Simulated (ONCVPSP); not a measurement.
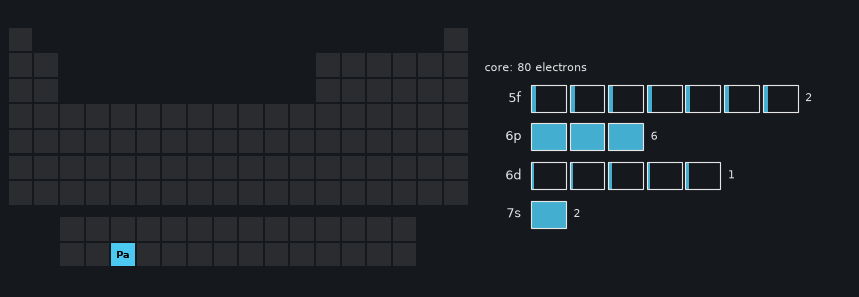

Fig. 1: Left, the place of protactinium in the periodic table; right, the valence shells of the reference configuration: a box for each of the 2l + 1 orbitals, shaded by the share of the shell that is filled, with the electron count at the right.

Pseudopotential generation for Pa

Protactinium (Pa, Z = 91), core [Xe] 4f14 5d10 6s2, reference valence 5f2 6p6 6d1 7s2, valence charge 11. Level asked for: ONCV potential, PBEsol, fully relativistic, made with ONCVPSP 4.0.1.

## Input file
```
# ATOM AND REFERENCE CONFIGURATION
# atsym  z   nc   nv     iexc    psfile
  Pa 91.00   14    4  -116133      upf
#
#   n    l    f
    1    0    2.00
    2    0    2.00
    2    1    6.00
    3    0    2.00
    3    1    6.00
    3    2   10.00
    4    0    2.00
    4    1    6.00
    4    2   10.00
    4    3   14.00
    5    0    2.00
    5    1    6.00
    5    2   10.00
    6    0    2.00
    5    3    2.00
    6    1    6.00
    6    2    1.00
    7    0    2.00
#
# PSEUDOPOTENTIAL AND OPTIMIZATION
# lmax
    3
#
#   l,   rc,      ep,       ncon, nbas, qcut
    0    2.70    0.00    3    6    2.20
    1    2.30    0.00    4    8    7.10
    2    4.00    0.00    4    8    4.80
    3    2.15    0.00    4    8    8.60
#
# LOCAL POTENTIAL
# lloc, lpopt,  rc(5),   dvloc0
    4    5    1.40    0.00
#
# VANDERBILT-KLEINMAN-BYLANDER PROJECTORs
# l, nproj, debl
    0    3    3.30
    1    2    1.60
    2    1    1.50
    3    2    0.60
#
# MODEL CORE CHARGE
# icmod, fcfact, rcfact
    2    0.15    1.00
#
# LOG DERIVATIVE ANALYSIS
# epsh1, epsh2, depsh
   -2.00    5.00    0.02
#
# OUTPUT GRID
# rlmax, drl
    6.00    0.01
#
# TEST CONFIGURATIONS
# ncnf
    4
# nvcnf
#   n    l    f
    4
    5    3    2.00
    6    1    6.00
    6    2    1.00
    7    0    1.00
#
    4
    5    3    2.00
    6    1    6.00
    6    2    1.00
    7    0    0.00
#
    4
    5    3    2.00
    6    1    6.00
    6    2    0.00
    7    0    0.00
#
    4
    5    3    1.00
    6    1    6.00
    6    2    0.00
    7    0    0.00
#
```

Command:
```bash
oncvpspr.x < Pa.dat > Pa.out
```

## Output (extracts)
```
ONCVPSP  (Optimized Norm-Conservinng Vanderbilt PSeudopotential)
relativistic version 4.0.1

#   n    l    f        energy (Ha)
    1    0    2.00    -4.1437626D+03
    2    0    2.00    -7.7064302D+02
    2    1    6.00    -6.0946724D+02    -7.4270993D+02
    3    0    2.00    -1.9375381D+02
    3    1    6.00    -1.5048681D+02    -1.8109601D+02
    3    2   10.00    -1.2417405D+02    -1.3041833D+02
    4    0    2.00    -4.8970122D+01
    4    1    6.00    -3.5358097D+01    -4.3296085D+01
    4    2   10.00    -2.4849872D+01    -2.6313350D+01
    4    3   14.00    -1.2593588D+01    -1.2970847D+01
    5    0    2.00    -1.0776202D+01
    5    1    6.00    -6.7454517D+00    -8.5965982D+00
    5    2   10.00    -3.2928755D+00    -3.5655356D+00
    6    0    2.00    -1.6715855D+00
    5    3    2.00    -7.2396196D-02    -9.8020284D-02
    6    1    6.00    -7.4812859D-01    -1.0490780D+00
    6    2    1.00    -8.1389103D-02    -9.8447435D-02
    7    0    2.00    -1.5439551D-01

Reference configufation results
  iterations    24
  all-electron total energy (Ha)   -2.72952442D+04

Begin loop to  construct optimized pseudo wave functions
and semi-local pseudopoentials for all angular momenta

   Wellstate for l =  0  n = 10 kap= -1
     eigenvalue =   3.1456
     asymptotic potential =   3.6456
     half-point radius =  5.0629

   Wellstate for l =  0  n = 11 kap= -1
     eigenvalue =   6.4456
     asymptotic potential =   6.9456
     half-point radius =  4.4138

Calculating optimized projector #   1

 for l=   0

    Fraction of norm inside rc  0.126555
    Optimizing pswf for qcut=   2.20 a_B^-1,  ecut=   2.42 Ha
    Residual kinetic energy error=  3.09D-03 Ha
 ERROR pspot:  first pseudo wave function has node,          program will stop
 ERROR pspot: try changing psp parameters for this l
```

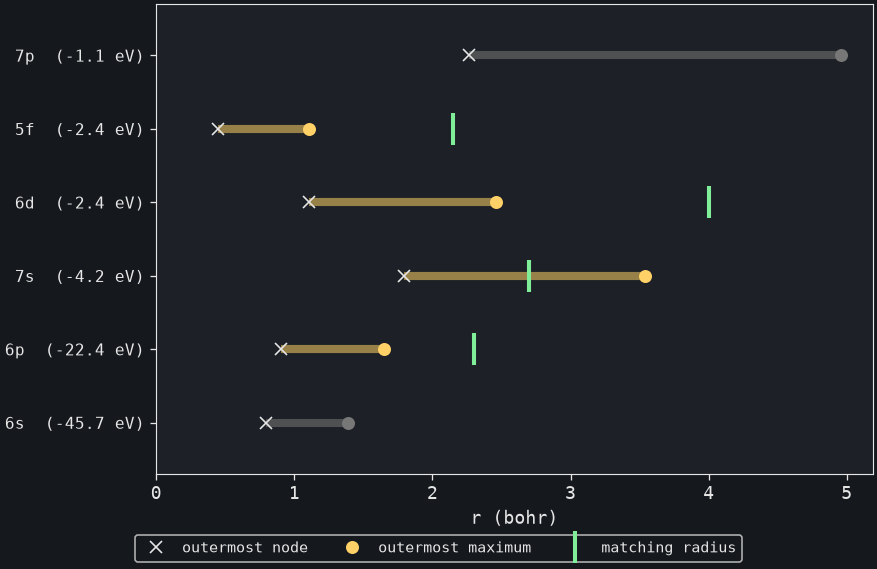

Fig. 2: Outer shells of the all-electron reference atom: each bar runs from the outermost node (or the nucleus) to the outermost maximum of u(r); the tick is the radius chosen for the pseudo-wave. Shells without a tick have no pseudo-wave of their own. Levels, nodes and maxima are from ld1.x, scalar-relativistic.

- Radii against the shells: 6p: 2.30 bohr, outside the maximum; 7s: 2.70 bohr, between node and maximum; 6d: 4.00 bohr, outside the maximum; 5f: 2.15 bohr, outside the maximum.

## What the run reported

| quantity | value |
| --- | --- |
| outcome | ended with an error |
| hardware | 1 CPU thread, shared host |
| wall time | 0.82 s |

## What went wrong

The generator stopped with the message “ERROR pspot: first pseudo wave function has node, program will stop”. In words: the optimised pseudo-wave of the first projector has a node, so the radial equation cannot be inverted for a potential. It was at work on the s channel when it stopped.
